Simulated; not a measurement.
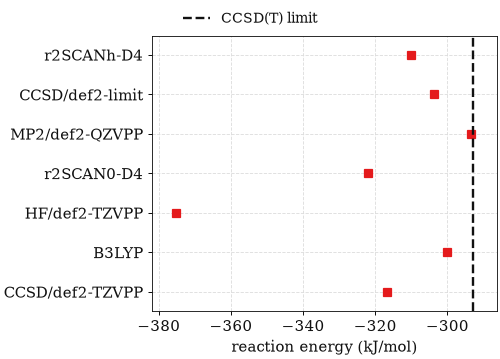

Electronic reaction energy of KNH₂ ([NH2][K]) + CH₄FIOSi (FC(I)O[SiH3]) → KI ([K][I]) + CH₆FNOSi (NC(F)O[SiH3]) (SMILES in brackets) at several levels (functionals in def2-TZVPP unless a basis is named), isolated molecules at PBE0-D4 triple-zeta geometries, minima by their frequencies, no zero-point or thermal terms. The line is frozen-core CCSD(T) at the basis limit (MP2 extrapolated from triple and quadruple zeta, plus CCSD(T) less MP2 in a smaller set). No dispersion term is added to B3LYP. The distance of MP2/def2-QZVPP and CCSD/def2-TZVPP to the limit includes basis error. Core potentials past Kr. The limit lies 13.0 kJ/mol from CCSD(T)/def2-TZVPP, so the line itself is uncertain by a part of that.

Which level comes closest to the line (CCSD(T) limit), and which misses most?

Closest MP2/def2-QZVPP (−293.6 kJ/mol), against −292.9 kJ/mol; farthest HF/def2-TZVPP (−375.3 kJ/mol).

What range do the values span, the line included?

From −375.3 kJ/mol (HF/def2-TZVPP) to −292.9 kJ/mol (CCSD(T) limit).

Note: no scalar relativity up to krypton; outer-core shells are correlated without core-valence functions, which makes the correlated values less sure; spin-orbit coupling is left out, and with I it can shift these values; one conformer of each flexible molecule.
